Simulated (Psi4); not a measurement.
# C4H6F8O3Ru: energy and gradient calculation (part 1 of 2)

The run: energy and gradient calculation of C4H6F8O3Ru. Method and program: MP2/def2-SVP, RHF, core potentials def2 (Psi4 1.11).

The atoms were displaced at random from an optimised geometry.

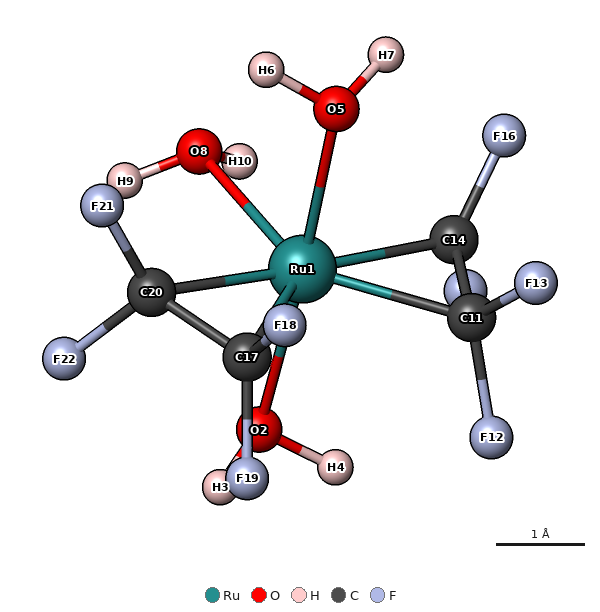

*The structure as given in the input (ball-and-stick view, seen at a tilt; atoms are numbered from 1 in the order of the input). Sticks mark near contacts.*

Bond lengths as drawn: C–C 1.47 to 1.48 Å, C–F 1.32 to 1.41 Å, C–Ru 1.99 to 2.02 Å, H–O 0.91 to 1.02 Å and O–Ru 2.22 to 2.39 Å.

### Input file (run.py)
```python
import psi4

psi4.set_memory('3300 MB')
psi4.set_num_threads(1)
psi4.set_output_file('c4h6f8o3ru.out', False)

geom = psi4.geometry("""
0 1
Ru
O 1 2.294387
H 2 0.929869 1 111.48618
H 2 1.022903 3 106.13903 1 119.3436
O 1 2.223542 3 162.13105 2 170.43769
H 5 0.979095 1 115.20774 3 -52.57363
H 5 0.97016 6 111.26178 1 126.424
O 1 2.388285 5 89.39827 7 -64.33237
H 8 0.91261 1 107.47134 5 -121.56158
H 8 0.979656 9 109.43364 1 115.61134
C 1 2.009032 5 90.74896 7 68.50647
F 11 1.408172 1 113.77691 5 160.62174
F 11 1.319737 12 110.16891 4 169.07035
C 11 1.481282 13 120.71175 12 -141.44373
F 14 1.350296 11 115.83305 13 135.16765
F 14 1.315415 15 111.32143 11 138.06174
C 1 2.014837 11 95.53771 13 -65.23443
F 17 1.333768 1 120.00521 11 65.61698
F 17 1.387155 18 111.11129 1 137.313
C 17 1.466498 18 120.42132 19 142.35535
F 20 1.334396 17 116.8514 18 -2.94131
F 20 1.406444 21 109.75538 17 136.99514
units angstrom
""")

psi4.set_options({
    'basis': 'def2-SVP',
    'reference': 'rhf',
    'scf_type': 'df',
    'num_frozen_docc': 15,
    'mp2_type': 'df',
})

energy_value, wavefunction = psi4.gradient("mp2", molecule=geom, return_wfn=True)
print('gradient / Eh bohr^-1')
print(energy_value.np.round(6))
print(f'energy = {wavefunction.energy():.10f} Eh')
for k, v in sorted(psi4.core.scalar_variables().items()):
    print(f'{k:45s} {v:18.10f}')
```

Run on 1 thread of AMD EPYC (Zen 3), 128 GiB of memory available, shared host.

Run as:
```bash
python run.py
```

### Output
```
Psi4 1.11 release

gradient() will perform analytic gradient computation.

   => Loading Basis Set <=

    Name: DEF2-SVP
    Role: ORBITAL
    Keyword: BASIS

    !!!  WARNING: ECP capability is in beta. Please check occupations closely.  !!!

         ---------------------------------------------------------
                                   SCF
                              RHF Reference
                        1 Threads,   3147 MiB Core
         ---------------------------------------------------------

  ==> Geometry <==

    Molecular point group: c1
    Full point group: C1

    Geometry (in Angstrom), charge = 0, multiplicity = 1:

       Center              X                  Y                   Z               Mass
    ------------   -----------------  -----------------  -----------------  -----------------
         RU           0.260205564879     0.184450527127    -0.017881266481   101.904344100000
         O            0.260205564879     0.184450527127     2.276505733519    15.994914619570
         H            0.260205564879    -0.680798103270     2.617095170756     1.007825032230
         H           -0.596315178508     0.625393867346     2.620412311346     1.007825032230
         O            0.373544926460     0.205476274339    -2.238433254802    15.994914619570
         H            1.173634446626    -0.211148742406    -2.619100266989     1.007825032230
         H            0.254444467451     1.108564838669    -2.572284346220     1.007825032230
         O            2.232085977170     1.528996030155     0.070381246156    15.994914619570
         H            2.856334061635     1.068607714461     0.551228352744     1.007825032230
         H            1.993471218573     2.350389066940     0.547981868473     1.007825032230
         C           -1.696944373460     0.632740297659    -0.087235267947    12.000000000000
         F           -2.391662021220     0.327618576838     1.099026299735    18.998403162730
         F           -2.428809454512     0.313640392672    -1.138070413411    18.998403162730
         C           -0.869275507996     1.861219121970    -0.086610060931    12.000000000000
         F           -0.928690596241     2.610152642055     1.035382682984    18.998403162730
         F           -0.889753840711     2.613525435764    -1.165467081273    18.998403162730
         C            0.001854721263    -1.813742167654    -0.010886075477    12.000000000000
         F           -0.520925976803    -2.422425322080    -1.076316616184    18.998403162730
         F           -0.532083477992    -2.319253171380     1.165365436111    18.998403162730
         C            1.419011312973    -1.437016106222     0.008115324877    12.000000000000
         F            2.149806342827    -1.786388274612    -1.052304590586    18.998403162730
         F            2.141890621984    -1.689809175063     1.187787268294    18.998403162730

  Running in c1 symmetry.

  Rotational constants: A =      0.01990  B =      0.01321  C =      0.01237 [cm^-1]
  Rotational constants: A =    596.46755  B =    395.93740  C =    370.74100 [MHz]
  Nuclear repulsion = 1664.055818631320335

  Charge       = 0
  Multiplicity = 1
  Electrons    = 142
  Nalpha       = 71
  Nbeta        = 71

  ==> Algorithm <==

  SCF Algorithm Type is DF.
  DIIS enabled.
  MOM disabled.
  Fractional occupation disabled.
  Guess Type is SAD.
  Energy threshold   = 1.00e-10
  Density threshold  = 1.00e-10
  Integral threshold = 1.00e-12

  ==> Primary Basis <==

  Basis Set: DEF2-SVP
    Blend: DEF2-SVP
    Number of shells: 119
    Number of basis functions: 271
    Number of Cartesian functions: 291
    Spherical Harmonics?: true
    Max angular momentum: 3

  Core potential: DEF2-SVP
    Number of shells: 4
    Number of ECP primitives: 14
    Number of ECP core electrons: 28
    Max angular momentum: 3

   => Loading Basis Set <=

    Name: (DEF2-SVP AUX)
    Role: JKFIT
    Keyword: DF_BASIS_SCF

  ==> Integral Setup <==

  DFHelper Memory: AOs need 0.736 GiB; user supplied 2.305 GiB.
  SCF_SUBTYPE=INCORE selected. In-core MEM_DF algorithm will be used.
  Using in-core AOs.

  ==> MemDFJK: Density-Fitted J/K Matrices <==

    J tasked:                   Yes
    K tasked:                   Yes
    wK tasked:                   No
    Memory [MiB]:              2360
    Algorithm:                 Core
    Schwarz Cutoff:           1E-12
    Mask sparsity (%):      15.6098
    Fitting Condition:        1E-10

   => Auxiliary Basis Set <=

  Basis Set: (DEF2-SVP AUX)
    Blend: DEF2-UNIVERSAL-JKFIT
    Number of shells: 460
    Number of basis functions: 1510
    Number of Cartesian functions: 1883
    Spherical Harmonics?: true
    Max angular momentum: 6

  Minimum eigenvalue in the overlap matrix is 7.2570295074E-04.
  Reciprocal condition number of the overlap matrix is 1.2263934297E-04.
    Using symmetric orthogonalization.

  ==> Pre-Iterations <==

  SCF Guess: Superposition of Atomic Densities via on-the-fly atomic UHF (no occupation information).

   -------------------------
    Irrep   Nso     Nmo
   -------------------------
     A        271     271
   -------------------------
    Total     271     271
   -------------------------

  ==> Iterations <==

                           Total Energy        Delta E     RMS |[F,P]|

   @DF-RHF iter SAD: -1265.91459597125049   -1.26591e+03   0.00000e+00
   @DF-RHF iter   1: -1267.59836193416800   -1.68377e+00   3.69088e-03 DIIS/ADIIS
   @DF-RHF iter   2: -1267.85233148949624   -2.53970e-01   2.73431e-03 DIIS/ADIIS
   @DF-RHF iter   3: -1268.05418088973670   -2.01849e-01   8.42209e-04 DIIS/ADIIS
   @DF-RHF iter   4: -1268.07914496234207   -2.49641e-02   3.24821e-04 DIIS/ADIIS
   @DF-RHF iter   5: -1268.08678481928882   -7.63986e-03   1.08955e-04 DIIS/ADIIS
   @DF-RHF iter   6: -1268.08790938675361   -1.12457e-03   4.15631e-05 DIIS
   @DF-RHF iter   7: -1268.08812756605198   -2.18179e-04   1.80857e-05 DIIS
   @DF-RHF iter   8: -1268.08817798123414   -5.04152e-05   6.67401e-06 DIIS
   @DF-RHF iter   9: -1268.08818779913599   -9.81790e-06   2.37883e-06 DIIS
   @DF-RHF iter  10: -1268.08818862667727   -8.27541e-07   9.92722e-07 DIIS
   @DF-RHF iter  11: -1268.08818873122755   -1.04550e-07   3.64353e-07 DIIS
   @DF-RHF iter  12: -1268.08818874992198   -1.86944e-08   1.93093e-07 DIIS
   @DF-RHF iter  13: -1268.08818875756583   -7.64385e-09   1.20229e-07 DIIS
   @DF-RHF iter  14: -1268.08818876148712   -3.92129e-09   7.98818e-08 DIIS
   @DF-RHF iter  15: -1268.08818876385158   -2.36446e-09   5.05264e-08 DIIS
   @DF-RHF iter  16: -1268.08818876508894   -1.23737e-09   2.83712e-08 DIIS
   @DF-RHF iter  17: -1268.08818876536270   -2.73758e-10   1.68777e-08 DIIS
   @DF-RHF iter  18: -1268.08818876544387   -8.11724e-11   8.09632e-09 DIIS
   @DF-RHF iter  19: -1268.08818876545888   -1.50067e-11   3.35985e-09 DIIS
   @DF-RHF iter  20: -1268.08818876546252   -3.63798e-12   1.47341e-09 DIIS
   @DF-RHF iter  21: -1268.08818876545911    3.41061e-12   7.51855e-10 DIIS
   @DF-RHF iter  22: -1268.08818876545638    2.72848e-12   3.81193e-10 DIIS
   @DF-RHF iter  23: -1268.08818876545251    3.86535e-12   1.40390e-10 DIIS
   @DF-RHF iter  24: -1268.08818876546775   -1.52340e-11   6.76971e-11 DIIS
  Energy and wave function converged.

  ==> Post-Iterations <==

    Orbital Energies [Eh]
    ---------------------

    Doubly Occupied:

       1A    -26.322766     2A    -26.316975     3A    -26.308862
       4A    -26.308491     5A    -26.306642     6A    -26.299216
       7A    -26.297268     8A    -26.293387     9A    -20.639627
      10A    -20.634823    11A    -20.629918    12A    -11.398171
      13A    -11.396534    14A    -11.377357    15A    -11.376868
      16A     -3.587419    17A     -2.289011    18A     -2.270434
      19A     -2.269039    20A     -1.659560    21A     -1.641713
      22A     -1.630875    23A     -1.625083    24A     -1.592659
      25A     -1.573318    26A     -1.563040    27A     -1.561186
      28A     -1.410724    29A     -1.397260    30A     -1.388761
      31A     -1.034858    32A     -1.013759    33A     -0.871997
      34A     -0.862713    35A     -0.812013    36A     -0.807177
      37A     -0.804803    38A     -0.800272    39A     -0.786118
      40A     -0.777723    41A     -0.773414    42A     -0.769202
      43A     -0.744165    44A     -0.742629    45A     -0.735142
      46A     -0.728780    47A     -0.718831    48A     -0.692200
      49A     -0.685033    50A     -0.683018    51A     -0.673667
      52A     -0.671736    53A     -0.664177    54A     -0.658245
      55A     -0.654069    56A     -0.652094    57A     -0.648568
      58A     -0.641540    59A     -0.637903    60A     -0.628277
      61A     -0.628131    62A     -0.624479    63A     -0.596959
      64A     -0.591073    65A     -0.576853    66A     -0.447230
      67A     -0.441929    68A     -0.436451    69A     -0.429113
      70A     -0.391568    71A     -0.350520

    Virtual:

      72A      0.090708    73A      0.130647    74A      0.141599
      75A      0.170311    76A      0.174917    77A      0.193221
      78A      0.215239    79A      0.225628    80A      0.238459
      81A      0.253758    82A      0.261126    83A      0.283884
      84A      0.287468    85A      0.304304    86A      0.320461
      87A      0.393515    88A      0.407655    89A      0.450653
      90A      0.460443    91A      0.473491    92A      0.512759
      93A      0.520956    94A      0.525540    95A      0.546161
      96A      0.611871    97A      0.627583    98A      0.637289
      99A      0.662155   100A      0.664141   101A      0.683183
     102A      0.693850   103A      0.706481   104A      0.718418
     105A      0.733530   106A      0.746752   107A      0.761584
     108A      0.782397   109A      0.795871   110A      0.806527
     111A      0.845209   112A      0.851248   113A      0.869292
     114A      0.877711   115A      0.882463   116A      0.892548
     117A      0.914152   118A      0.921447   119A      0.931304
     120A      0.962136   121A      0.995196   122A      1.028268
     123A      1.058769   124A      1.161465   125A      1.193408
     126A      1.223458   127A      1.254330   128A      1.264684
     129A      1.273144   130A      1.296507   131A      1.301458
     132A      1.349712   133A      1.376063   134A      1.393843
     135A      1.407572   136A      1.427515   137A      1.433386
     138A      1.442373   139A      1.463729   140A      1.476556
     141A      1.485512   142A      1.497254   143A      1.547326
     144A      1.552152   145A      1.572654   146A      1.578384
     147A      1.594744   148A      1.613951   149A      1.618084
     150A      1.625159   151A      1.648646   152A      1.660091
     153A      1.680316   154A      1.687128   155A      1.696843
     156A      1.704596   157A      1.715234   158A      1.717821
     159A      1.739620   160A      1.754290   161A      1.773321
     162A      1.778634   163A      1.782293   164A      1.785879
     165A      1.794015   166A      1.824924   167A      1.838549
     168A      1.889456   169A      1.914710   170A      1.920531
     171A      1.935339   172A      1.961920   173A      1.974557
     174A      2.000362   175A      2.008113   176A      2.023100
     177A      2.034630   178A      2.038375   179A      2.046953
     180A      2.094512   181A      2.098667   182A      2.110462
     183A      2.167418   184A      2.175800   185A      2.197294
     186A      2.213463   187A      2.217963   188A      2.234648
     189A      2.273739   190A      2.327463   191A      2.347417
     192A      2.351939   193A      2.363313   194A      2.379606
     195A      2.410494   196A      2.446777   197A      2.456986
     198A      2.460504   199A      2.488209   200A      2.506704
     201A      2.517441   202A      2.522595   203A      2.557855
     204A      2.563313   205A      2.590657   206A      2.612761
     207A      2.620788   208A      2.636317   209A      2.642152
     210A      2.655287   211A      2.674374   212A      2.726757
     213A      2.733658   214A      2.764250   215A      2.842212
     216A      3.209185   217A      3.214835   218A      3.282384
     219A      3.315471   220A      3.342245   221A      3.365525
     222A      3.418830   223A      3.428606   224A      3.432640
     225A      3.435724   226A      3.440963   227A      3.446006
     228A      3.448575   229A      3.454063   230A      3.460285
     231A      3.463008   232A      3.465104   233A      3.467248
     234A      3.473511   235A      3.474279   236A      3.478432
     237A      3.490121   238A      3.509243   239A      3.515074
     240A      3.520155   241A      3.545667   242A      3.547219
     243A      3.557518   244A      3.567566   245A      3.646916
     246A      3.659573   247A      3.691853   248A      3.705651
     249A      3.722295   250A      3.758266   251A      3.813544
     252A      3.836639   253A      3.853719   254A      3.882528
     255A      3.899173   256A      3.904231   257A      3.928657
     258A      4.002964   259A      4.029213   260A      4.111652
     261A      4.138534   262A      4.189264   263A      4.196738
     264A      4.212674   265A      4.223754   266A      4.241167
     267A      4.305909   268A      4.319498   269A      4.350277
     270A      4.364249   271A     46.189093
```

Run time: the Psi4 run behind this (22 atoms in its input) needed 3.6 min of wall time on one thread of AMD EPYC 7R43 (Zen 3). The machine was shared with other jobs, which can slow a run.
